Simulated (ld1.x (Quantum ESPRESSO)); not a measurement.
# An ultrasoft potential for Ag, from input to tests

Task: generate the file, and judge it by its errors in other configurations, its logarithmic derivatives, its ghosts and its cutoff.

Method: ld1.x (Quantum ESPRESSO) 7.5, PBEsol, scalar-relativistic.

### 1 The atom and the settings

Typed settings, in words:

* element: silver (Ag, Z = 47)
* type: ultrasoft
* frozen core: [Ar] 3d10
* valence charge: 19
* reference configuration: 4s2 4p6 4d10 5s1 5p0
* partial waves: 4s (bound): rcut 1.35, rcutus 1.60 bohr; 5s (bound): rcut 1.35, rcutus 1.60 bohr; 4p (bound): rcut 1.35, rcutus 1.65 bohr; 5p (bound, empty): rcut 1.35, rcutus 1.65 bohr; 4d (bound): rcut 1.55, rcutus 1.90 bohr; 4d channel at 3.5 Ry: rcut 1.55, rcutus 1.90 bohr
* local potential: all-electron potential smoothed inside 1.60 bohr (lloc = -2)
* core correction: not asked for
* augmentation charge: built from norm-conserving waves at rcut, not smoothed further

The nodes and maxima of the atom's own shells, from an earlier all-electron run, set the scale for the radii.

All-electron outer shells of the reference configuration (PBEsol, scalar-relativistic, ld1.x):

```csv
shell,level (eV),outermost node (bohr),outermost maximum (bohr)
3p,-557.22,0.15,0.32
3d,-358.49,–,0.27
4s,-94.97,0.44,0.82
4p,-58.51,0.44,0.87
4d,-7.45,0.43,1.04
5s,-4.42,1.11,2.49
5p,-0.67,1.25,3.76
```

### 2 Generating the potential

Ag.in reads:

```
 &input
   title='Ag', zed=47., rel=1, dft='PBESOL', iswitch=3,
   config='[Kr] 4d10 5s1 5p0',
   nld=3, rlderiv=2.05, eminld=-9.0, emaxld=5.0, deld=0.04
 /
 &inputp
   pseudotype=3, tm=.true., lloc=-2, rcloc=1.60,
   nlcc=.false.,
   file_pseudopw='Ag.UPF', file_wfcaegen='ae.wfc', file_wfcncgen='nc.wfc', file_beta='beta', file_chi='chi', file_wfcusgen='us.wfc'
 /
6
4S  1  0   2.00   0.00  1.35  1.60  0.0
5S  2  0   1.00   0.00  1.35  1.60  0.0
4P  2  1   6.00   0.00  1.35  1.65  0.0
5P  3  1   0.00   0.00  1.35  1.65  0.0
4D  3  2  10.00   0.00  1.55  1.90  0.0
4D  3  2   0.00   3.50  1.55  1.90  0.0
 &test
   configts(1)='4s2 4p6 4d10 5s1 5p0'
 /
```

Command:

```sh
ld1.x < Ag.in > Ag.out
```

Output in Ag.out (without the banner and most projector matrices):

```text
     Program LD1 v.7.5
     --------------------------- All-electron run ----------------------------

     Ag
     scalar relativistic calculation

     atomic number is 47.00
     dft =PBESOL   lsd =0 sic =0 latt =0  beta=0.20 tr2=1.0E-14
     Exchange-correlation= PBESOL
                           (   1   4  10   8   0   0   0)
     mesh =1237 r(mesh) =  99.46963 a.u. xmin = -7.00 dx = 0.01250
     1 Ry =  13.60569312 eV, c = 137.03599908

     n l     nl                  e(Ry)          e(Ha)          e(eV)
     1 0     1S 1( 2.00)     -1860.7139      -930.3570    -25316.3028
     2 0     2S 1( 2.00)      -273.9810      -136.9905     -3727.7009
     2 1     2P 1( 6.00)      -245.7977      -122.8988     -3344.2476
     3 0     3S 1( 2.00)       -50.2097       -25.1048      -683.1372
     3 1     3P 1( 6.00)       -40.9546       -20.4773      -557.2152
     4 0     4S 1( 2.00)        -6.9800        -3.4900       -94.9679
     4 1     4P 1( 6.00)        -4.3006        -2.1503       -58.5130
     3 2     3D 1(10.00)       -26.3487       -13.1744      -358.4925
     4 2     4D 1(10.00)        -0.5478        -0.2739        -7.4526
     5 0     5S 1( 1.00)        -0.3249        -0.1624        -4.4204
     5 1     5P 1( 0.00)        -0.0491        -0.0246        -0.6684

     final scf error:  4.3E-15 reached in  26 iterations

     Etot =  -10627.010055 Ry,   -5313.505027 Ha, -144587.837622 eV

     Ekin =   11039.570900 Ry,    5519.785450 Ha,  150201.013874 eV
     Encl =  -25693.276698 Ry,  -12846.638349 Ha, -349574.838074 eV
     Eh   =    4319.743760 Ry,    2159.871880 Ha,   58773.107973 eV
     Exc  =    -293.048017 Ry,    -146.524009 Ha,   -3987.121395 eV

     normalization and overlap integrals

     s(1S/1S) =  1.000000  <r> =   0.0311  <r2> =    0.0013  r(max) =   0.0202
     s(2S/2S) =  1.000000  <r> =   0.1350  <r2> =    0.0215  r(max) =   0.1136
     s(2P/2P) =  1.000000  <r> =   0.1177  <r2> =    0.0169  r(max) =   0.0907
     s(3S/3S) =  1.000000  <r> =   0.3688  <r2> =    0.1556  r(max) =   0.3328
     s(3P/3P) =  1.000000  <r> =   0.3678  <r2> =    0.1571  r(max) =   0.3246
     s(4S/4S) =  1.000000  <r> =   0.9118  <r2> =    0.9430  r(max) =   0.8186
     s(4P/4P) =  1.000000  <r> =   1.0010  <r2> =    1.1503  r(max) =   0.8714
     s(3D/3D) =  1.000000  <r> =   0.3459  <r2> =    0.1426  r(max) =   0.2725
     s(4D/4D) =  1.000000  <r> =   1.4189  <r2> =    2.5100  r(max) =   1.0381
     s(5S/5S) =  1.000000  <r> =   3.1342  <r2> =   11.4663  r(max) =   2.4902
     s(5P/5P) =  1.000000  <r> =   5.3545  <r2> =   35.4286  r(max) =   3.7616

     ------------------------ End of All-electron run ------------------------

     --------------------- Generating US pseudopotential ---------------------

      Generating local potential from pseudized AE potential:
      Matching radius rcloc =   1.6000
      Enforcing V''(0)=0 (lloc=-2)

      Local pseudo, rcloc= 1.608 Estimated cut-off energy=    12.64 Ry

      Wfc   4S  rcut= 1.350  Using Troullier-Martins method
      Wfc-us  4S rcutus= 1.608  Estimated cut-off energy=    21.76 Ry

      Wfc   5S  rcut= 1.350  Using Troullier-Martins method
      Wfc-us  5S rcutus= 1.608  Estimated cut-off energy=    44.21 Ry

      Wfc   4P  rcut= 1.350  Using Troullier-Martins method
      Wfc-us  4P rcutus= 1.648  Estimated cut-off energy=    31.57 Ry

      Wfc   5P  rcut= 1.350  Using Troullier-Martins method
      Wfc-us  5P rcutus= 1.648  Estimated cut-off energy=    58.50 Ry

      Wfc   4D  rcut= 1.568  Using Troullier-Martins method
      Wfc-us  4D rcutus= 1.915  Estimated cut-off energy=    31.95 Ry

      Wfc   4D  rcut= 1.568  Using Troullier-Martins method
      Wfc-us  4D rcutus= 1.915  Estimated cut-off energy=    27.52 Ry

     ------------------- End of pseudopotential generation -------------------

     [... the all-electron block is printed once more ...]


     Computing logarithmic derivative in   2.05160

       Warning: n=2, l=0 expected 1 nodes, found 0
       Setting wfc to zero for this iteration
       (This warning will only be printed once per wavefunction)

       Zero norm: self consistency problem; state:  4 (l=  0, j=0.0)
       Zero norm: self consistency problem; state:  4 (l=  0, j=0.0)

       Warning: n=1, l=0 expected 0 nodes, found 1
       Setting wfc to zero for this iteration
       (This warning will only be printed once per wavefunction)

       Warning: n=2, l=1 expected 0 nodes, found 1
       Setting wfc to zero for this iteration
       (This warning will only be printed once per wavefunction)

       Zero norm: self consistency problem; state:  4 (l=  0, j=0.0)
       Zero norm: self consistency problem; state:  4 (l=  0, j=0.0)
       Zero norm: self consistency problem; state:  4 (l=  0, j=0.0)
       Zero norm: self consistency problem; state:  4 (l=  0, j=0.0)
       Zero norm: self consistency problem; state:  4 (l=  0, j=0.0)
       Zero norm: self consistency problem; state:  4 (l=  0, j=0.0)
       Zero norm: self consistency problem; state:  4 (l=  0, j=0.0)
       Zero norm: self consistency problem; state:  4 (l=  0, j=0.0)
       Zero norm: self consistency problem; state:  4 (l=  0, j=0.0)
       Zero norm: self consistency problem; state:  4 (l=  0, j=0.0)
       Zero norm: self consistency problem; state:  4 (l=  0, j=0.0)
       Zero norm: self consistency problem; state:  4 (l=  0, j=0.0)
       Zero norm: self consistency problem; state:  4 (l=  0, j=0.0)
       Zero norm: self consistency problem; state:  4 (l=  0, j=0.0)
       Zero norm: self consistency problem; state:  4 (l=  0, j=0.0)
       Zero norm: self consistency problem; state:  4 (l=  0, j=0.0)
       Zero norm: self consistency problem; state:  4 (l=  0, j=0.0)
       Zero norm: self consistency problem; state:  4 (l=  0, j=0.0)
       Zero norm: self consistency problem; state:  4 (l=  0, j=0.0)
       Zero norm: self consistency problem; state:  4 (l=  0, j=0.0)
       Zero norm: self consistency problem; state:  4 (l=  0, j=0.0)
       Zero norm: self consistency problem; state:  4 (l=  0, j=0.0)
       Zero norm: self consistency problem; state:  4 (l=  0, j=0.0)
       Zero norm: self consistency problem; state:  4 (l=  0, j=0.0)
       Zero norm: self consistency problem; state:  4 (l=  0, j=0.0)
       Zero norm: self consistency problem; state:  4 (l=  0, j=0.0)
       Zero norm: self consistency problem; state:  4 (l=  0, j=0.0)
       Zero norm: self consistency problem; state:  4 (l=  0, j=0.0)
       Zero norm: self consistency problem; state:  4 (l=  0, j=0.0)
       Zero norm: self consistency problem; state:  4 (l=  0, j=0.0)
       Zero norm: self consistency problem; state:  4 (l=  0, j=0.0)
       Zero norm: self consistency problem; state:  4 (l=  0, j=0.0)
       Zero norm: self consistency problem; state:  4 (l=  0, j=0.0)
       Zero norm: self consistency problem; state:  4 (l=  0, j=0.0)
       Zero norm: self consistency problem; state:  4 (l=  0, j=0.0)
       Zero norm: self consistency problem; state:  4 (l=  0, j=0.0)
       Zero norm: self consistency problem; state:  4 (l=  0, j=0.0)
       Zero norm: self consistency problem; state:  4 (l=  0, j=0.0)
       Zero norm: self consistency problem; state:  4 (l=  0, j=0.0)
       Zero norm: self consistency problem; state:  4 (l=  0, j=0.0)
       Zero norm: self consistency problem; state:  4 (l=  0, j=0.0)
       Zero norm: self consistency problem; state:  4 (l=  0, j=0.0)
       Zero norm: self consistency problem; state:  4 (l=  0, j=0.0)
       Zero norm: self consistency problem; state:  4 (l=  0, j=0.0)
       Zero norm: self consistency problem; state:  4 (l=  0, j=0.0)
       Zero norm: self consistency problem; state:  4 (l=  0, j=0.0)
       Zero norm: self consistency problem; state:  4 (l=  0, j=0.0)
       Zero norm: self consistency problem; state:  4 (l=  0, j=0.0)
       Zero norm: self consistency problem; state:  4 (l=  0, j=0.0)
       Zero norm: self consistency problem; state:  4 (l=  0, j=0.0)
       Zero norm: self consistency problem; state:  4 (l=  0, j=0.0)
       Zero norm: self consistency problem; state:  4 (l=  0, j=0.0)
       Zero norm: self consistency problem; state:  4 (l=  0, j=0.0)
       Zero norm: self consistency problem; state:  4 (l=  0, j=0.0)
       Zero norm: self consistency problem; state:  4 (l=  0, j=0.0)
       Zero norm: self consistency problem; state:  4 (l=  0, j=0.0)
       Zero norm: self consistency problem; state:  4 (l=  0, j=0.0)
       Zero norm: self consistency problem; state:  4 (l=  0, j=0.0)
       Zero norm: self consistency problem; state:  4 (l=  0, j=0.0)
       Zero norm: self consistency problem; state:  4 (l=  0, j=0.0)
       Zero norm: self consistency problem; state:  4 (l=  0, j=0.0)
       Zero norm: self consistency problem; state:  4 (l=  0, j=0.0)
       Zero norm: self consistency problem; state:  4 (l=  0, j=0.0)
       Zero norm: self consistency problem; state:  4 (l=  0, j=0.0)
       Zero norm: self consistency problem; state:  4 (l=  0, j=0.0)
       Zero norm: self consistency problem; state:  4 (l=  0, j=0.0)
       Zero norm: self consistency problem; state:  4 (l=  0, j=0.0)
       Zero norm: self consistency problem; state:  4 (l=  0, j=0.0)
       Zero norm: self consistency problem; state:  4 (l=  0, j=0.0)
       Zero norm: self consistency problem; state:  4 (l=  0, j=0.0)
       Zero norm: self consistency problem; state:  4 (l=  0, j=0.0)
       Zero norm: self consistency problem; state:  4 (l=  0, j=0.0)
       Zero norm: self consistency problem; state:  4 (l=  0, j=0.0)
       Zero norm: self consistency problem; state:  4 (l=  0, j=0.0)
       Zero norm: self consistency problem; state:  4 (l=  0, j=0.0)
       Zero norm: self consistency problem; state:  4 (l=  0, j=0.0)
       Zero norm: self consistency problem; state:  4 (l=  0, j=0.0)
       Zero norm: self consistency problem; state:  4 (l=  0, j=0.0)
       Zero norm: self consistency problem; state:  4 (l=  0, j=0.0)
       Zero norm: self consistency problem; state:  4 (l=  0, j=0.0)
       Zero norm: self consistency problem; state:  4 (l=  0, j=0.0)
       Zero norm: self consistency problem; state:  4 (l=  0, j=0.0)
       Zero norm: self consistency problem; state:  4 (l=  0, j=0.0)
       Zero norm: self consistency problem; state:  4 (l=  0, j=0.0)
       Zero norm: self consistency problem; state:  4 (l=  0, j=0.0)
       Zero norm: self consistency problem; state:  4 (l=  0, j=0.0)
       Zero norm: self consistency problem; state:  4 (l=  0, j=0.0)
       Zero norm: self consistency problem; state:  4 (l=  0, j=0.0)
       Zero norm: self consistency problem; state:  4 (l=  0, j=0.0)
       Zero norm: self consistency problem; state:  4 (l=  0, j=0.0)
       Zero norm: self consistency problem; state:  4 (l=  0, j=0.0)
       Zero norm: self consistency problem; state:  4 (l=  0, j=0.0)
       Zero norm: self consistency problem; state:  4 (l=  0, j=0.0)
       Zero norm: self consistency problem; state:  4 (l=  0, j=0.0)
       Zero norm: self consistency problem; state:  4 (l=  0, j=0.0)
       Zero norm: self consistency problem; state:  4 (l=  0, j=0.0)
       Zero norm: self consistency problem; state:  4 (l=  0, j=0.0)
       Zero norm: self consistency problem; state:  4 (l=  0, j=0.0)
       Zero norm: self consistency problem; state:  4 (l=  0, j=0.0)
       Zero norm: self consistency problem; state:  4 (l=  0, j=0.0)
       Zero norm: self consistency problem; state:  4 (l=  0, j=0.0)
       Zero norm: self consistency problem; state:  4 (l=  0, j=0.0)
       Zero norm: self consistency problem; state:  4 (l=  0, j=0.0)
       Zero norm: self consistency problem; state:  4 (l=  0, j=0.0)
       Zero norm: self consistency problem; state:  4 (l=  0, j=0.0)
       Zero norm: self consistency problem; state:  4 (l=  0, j=0.0)
       Zero norm: self consistency problem; state:  4 (l=  0, j=0.0)
       Zero norm: self consistency problem; state:  4 (l=  0, j=0.0)
       Zero norm: self consistency problem; state:  4 (l=  0, j=0.0)
       Zero norm: self consistency problem; state:  4 (l=  0, j=0.0)
       Zero norm: self consistency problem; state:  4 (l=  0, j=0.0)
       Zero norm: self consistency problem; state:  4 (l=  0, j=0.0)
       Zero norm: self consistency problem; state:  4 (l=  0, j=0.0)
       Zero norm: self consistency problem; state:  4 (l=  0, j=0.0)
       Zero norm: self consistency problem; state:  4 (l=  0, j=0.0)
       Zero norm: self consistency problem; state:  4 (l=  0, j=0.0)
       Zero norm: self consistency problem; state:  4 (l=  0, j=0.0)
       Zero norm: self consistency problem; state:  4 (l=  0, j=0.0)
       Zero norm: self consistency problem; state:  4 (l=  0, j=0.0)
       Zero norm: self consistency problem; state:  4 (l=  0, j=0.0)
       Zero norm: self consistency problem; state:  4 (l=  0, j=0.0)
       Zero norm: self consistency problem; state:  4 (l=  0, j=0.0)
       Zero norm: self consistency problem; state:  4 (l=  0, j=0.0)
       Zero norm: self consistency problem; state:  4 (l=  0, j=0.0)
       Zero norm: self consistency problem; state:  4 (l=  0, j=0.0)
       Zero norm: self consistency problem; state:  4 (l=  0, j=0.0)
       Zero norm: self consistency problem; state:  4 (l=  0, j=0.0)
       Zero norm: self consistency problem; state:  4 (l=  0, j=0.0)
       Zero norm: self consistency problem; state:  4 (l=  0, j=0.0)
       Zero norm: self consistency problem; state:  4 (l=  0, j=0.0)
       Zero norm: self consistency problem; state:  4 (l=  0, j=0.0)
       Zero norm: self consistency problem; state:  4 (l=  0, j=0.0)
       Zero norm: self consistency problem; state:  4 (l=  0, j=0.0)
       Zero norm: self consistency problem; state:  4 (l=  0, j=0.0)
       Zero norm: self consistency problem; state:  4 (l=  0, j=0.0)
       Zero norm: self consistency problem; state:  4 (l=  0, j=0.0)
       Zero norm: self consistency problem; state:  4 (l=  0, j=0.0)
       Zero norm: self consistency problem; state:  4 (l=  0, j=0.0)
       Zero norm: self consistency problem; state:  4 (l=  0, j=0.0)
       Zero norm: self consistency problem; state:  4 (l=  0, j=0.0)
       Zero norm: self consistency problem; state:  4 (l=  0, j=0.0)
       Zero norm: self consistency problem; state:  4 (l=  0, j=0.0)
       Zero norm: self consistency problem; state:  4 (l=  0, j=0.0)
       Zero norm: self consistency problem; state:  4 (l=  0, j=0.0)
       Zero norm: self consistency problem; state:  4 (l=  0, j=0.0)
       Zero norm: self consistency problem; state:  4 (l=  0, j=0.0)
       Zero norm: self consistency problem; state:  4 (l=  0, j=0.0)
       Zero norm: self consistency problem; state:  4 (l=  0, j=0.0)
       Zero norm: self consistency problem; state:  4 (l=  0, j=0.0)
       Zero norm: self consistency problem; state:  4 (l=  0, j=0.0)
       Zero norm: self consistency problem; state:  4 (l=  0, j=0.0)
       Zero norm: self consistency problem; state:  4 (l=  0, j=0.0)
       Zero norm: self consistency problem; state:  4 (l=  0, j=0.0)
       Zero norm: self consistency problem; state:  4 (l=  0, j=0.0)
       Zero norm: self consistency problem; state:  4 (l=  0, j=0.0)
       Zero norm: self consistency problem; state:  4 (l=  0, j=0.0)
       Zero norm: self consistency problem; state:  4 (l=  0, j=0.0)
       Zero norm: self consistency problem; state:  4 (l=  0, j=0.0)
       Zero norm: self consistency problem; state:  4 (l=  0, j=0.0)
       Zero norm: self consistency problem; state:  4 (l=  0, j=0.0)
       Zero norm: self consistency problem; state:  4 (l=  0, j=0.0)
       Zero norm: self consistency problem; state:  4 (l=  0, j=0.0)
       Zero norm: self consistency problem; state:  4 (l=  0, j=0.0)
       Zero norm: self consistency problem; state:  4 (l=  0, j=0.0)
       Zero norm: self consistency problem; state:  4 (l=  0, j=0.0)
       Zero norm: self consistency problem; state:  4 (l=  0, j=0.0)
       Zero norm: self consistency problem; state:  4 (l=  0, j=0.0)
       Zero norm: self consistency problem; state:  4 (l=  0, j=0.0)
       Zero norm: self consistency problem; state:  4 (l=  0, j=0.0)
       Zero norm: self consistency problem; state:  4 (l=  0, j=0.0)
       Zero norm: self consistency problem; state:  4 (l=  0, j=0.0)
       Zero norm: self consistency problem; state:  4 (l=  0, j=0.0)
       Zero norm: self consistency problem; state:  4 (l=  0, j=0.0)
       Zero norm: self consistency problem; state:  4 (l=  0, j=0.0)
       Zero norm: self consistency problem; state:  4 (l=  0, j=0.0)
       Zero norm: self consistency problem; state:  4 (l=  0, j=0.0)
       Zero norm: self consistency problem; state:  4 (l=  0, j=0.0)
       Zero norm: self consistency problem; state:  4 (l=  0, j=0.0)
       Zero norm: self consistency problem; state:  4 (l=  0, j=0.0)
       Zero norm: self consistency problem; state:  4 (l=  0, j=0.0)
       Zero norm: self consistency problem; state:  4 (l=  0, j=0.0)
       Zero norm: self consistency problem; state:  4 (l=  0, j=0.0)
       Zero norm: self consistency problem; state:  4 (l=  0, j=0.0)
       Zero norm: self consistency problem; state:  4 (l=  0, j=0.0)
       Zero norm: self consistency problem; state:  4 (l=  0, j=0.0)
       Zero norm: self consistency problem; state:  4 (l=  0, j=0.0)
       Zero norm: self consistency problem; state:  4 (l=  0, j=0.0)
       Zero norm: self consistency problem; state:  4 (l=  0, j=0.0)
       Zero norm: self consistency problem; state:  4 (l=  0, j=0.0)
       Zero norm: self consistency problem; state:  4 (l=  0, j=0.0)
       Zero norm: self consistency problem; state:  4 (l=  0, j=0.0)
       Zero norm: self consistency problem; state:  4 (l=  0, j=0.0)
       Zero norm: self consistency problem; state:  4 (l=  0, j=0.0)
       Zero norm: self consistency problem; state:  4 (l=  0, j=0.0)
       Zero norm: self consistency problem; state:  4 (l=  0, j=0.0)
       Zero norm: self consistency problem; state:  4 (l=  0, j=0.0)
       Zero norm: self consistency problem; state:  4 (l=  0, j=0.0)
       Zero norm: self consistency problem; state:  4 (l=  0, j=0.0)
     Message from routine run_pseudo:
     Warning: convergence not achieved
       Zero norm: self consistency problem; state:  4 (l=  0, j=0.0)
     Computing logarithmic derivative in   2.05160
     Computing the partial wave expansion
     R is outside the sphere for l=    0 j= 0.00
     R is outside the sphere for l=    0 j= 0.00
     R is outside the sphere for l=    1 j= 0.00
     R is outside the sphere for l=    1 j= 0.00
     R is outside the sphere for l=    2 j= 0.00
     R is outside the sphere for l=    2 j= 0.00

     ---------------------- Testing the pseudopotential ----------------------

     Ag
     scalar relativistic calculation

     atomic number is 47.00   valence charge is 19.00
     dft =PBESOL   lsd =0 sic =0 latt =0  beta=0.20 tr2=1.0E-14
     mesh =1237 r(mesh) =  99.46963 xmin = -7.00 dx = 0.01250

     n l     nl             e AE (Ry)        e PS (Ry)    De AE-PS (Ry)
     1 0     4S   1( 2.00)       -6.98002       -7.58873        0.60871  !
     2 1     4P   1( 6.00)       -4.30063       -4.91293        0.61230  !
     3 2     4D   1(10.00)       -0.54776       -1.15180        0.60405  !
     2 0     5S   1( 1.00)       -0.32490       -0.32490        0.00000
     3 1     5P   1( 0.00)       -0.04913       -0.03907       -0.01006  !

     eps = 1.3E-12  iter =201

     Etot =  -10627.010055 Ry,   -5313.505027 Ha, -144587.837622 eV
     Etotps =  -293.221007 Ry,    -146.610504 Ha,   -3989.475042 eV

     Ekin =      66.355812 Ry,      33.177906 Ha,     902.816819 eV
     Encl =    -561.311327 Ry,    -280.655663 Ha,   -7637.029657 eV
     Ehrt =     245.129779 Ry,     122.564890 Ha,    3335.160555 eV
     Ecxc =     -27.159575 Ry,     -13.579787 Ha,    -369.524840 eV
     Epseu=     -16.235698 Ry,      -8.117849 Ha,    -220.897920 eV

     ---------------------- End of pseudopotential test ----------------------
```

It took 9.1 s on 1 thread of Neoverse-V1, shared host. (Generation and the later configuration tests together.)

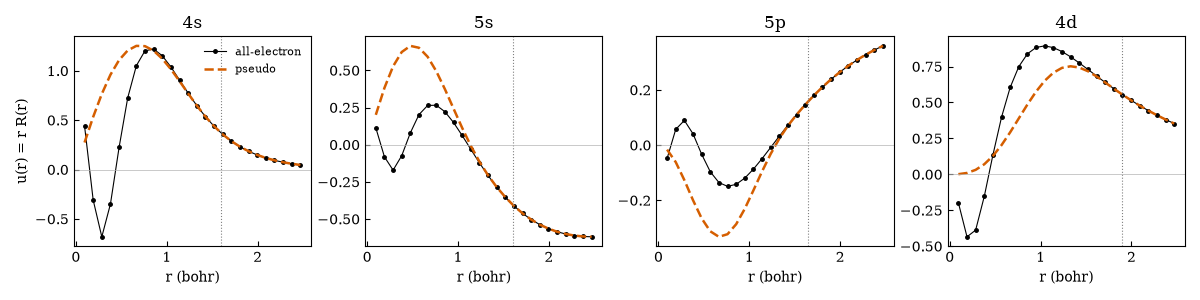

Bound waves of the atom and their pseudo partners (4s, 5s, 5p, 4d), with the matching radii dotted. The curves join 26 sampled radii, too few to resolve the innermost nodes.

[end of part 1 of 2]
